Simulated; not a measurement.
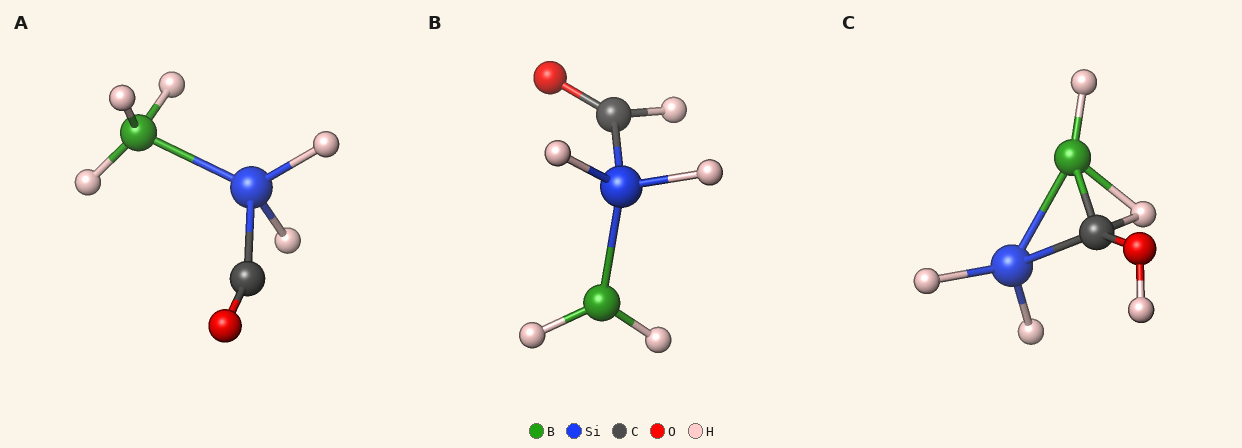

3 stationary structures of one formula. Geometries: PBE-D4/def2-SVP. Electronic energies: PBE-D4/def2-SVP, without zero-point energy. No frequency run is at hand to confirm each as a minimum. Each is one conformer, not always the lowest.

Rank them by energy, lowest first.

A is lowest; B lies 9.0 kcal/mol above it, C lies 20.4 kcal/mol above it.

Cost: 3 timed runs behind this (inputs of 9 atoms) needed 23 to 40 s of wall time each, on 2 threads of Arm Neoverse V2. The hosts were shared with other jobs. The program was a development build.
